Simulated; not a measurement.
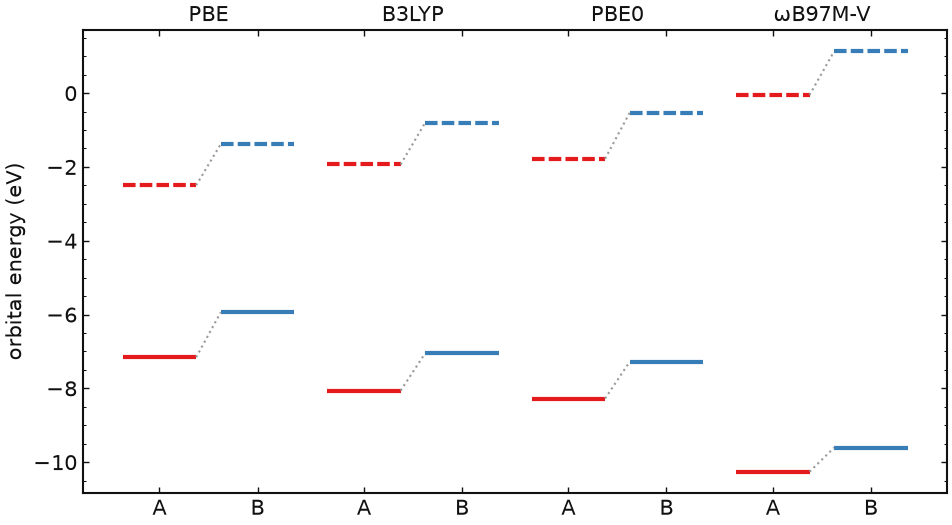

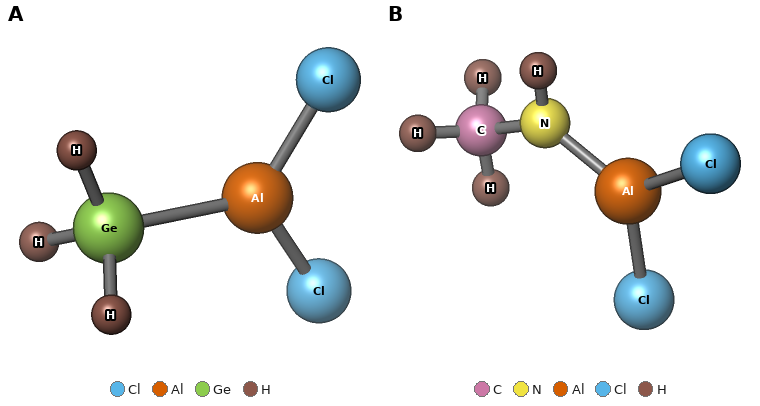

One change: A, AlGeH₃Cl₂ (SMILES [Cl][Al]([Cl])[GeH3]), becomes B, CH₄AlCl₂N (SMILES C[NH][Al]([Cl])[Cl]). GeH₃ on Al is replaced by CH₄N (bound through N). HOMO (solid) and LUMO (dashed) computed in def2-TZVPP at PBE0-D4/def2-TZVP geometries, both minima by their frequencies, gas phase. Empty levels above zero depend strongly on the basis.

Question: What does the change do to HOMO and LUMO?

Answer: PBE: the HOMO rises by 1.22 eV, the LUMO rises by 1.12 eV, and the separation goes from 4.66 to 4.56 eV. B3LYP: the HOMO rises by 1.01 eV, the LUMO rises by 1.13 eV, and the separation goes from 6.13 to 6.25 eV. PBE0: the HOMO rises by 0.99 eV, the LUMO rises by 1.24 eV, and the separation goes from 6.50 to 6.75 eV. ωB97M-V: the HOMO rises by 0.65 eV, the LUMO rises by 1.18 eV, and the separation goes from 10.21 to 10.74 eV.

Question: Do the functionals agree on the effect?

Answer: They agree on the direction for both levels; the HOMO shift lies between 0.65 and 1.22 eV and the LUMO shift between 1.12 and 1.24 eV, while the separations themselves differ by up to 6.2 eV between functionals.

Known limits of this run: one conformer of each flexible molecule.
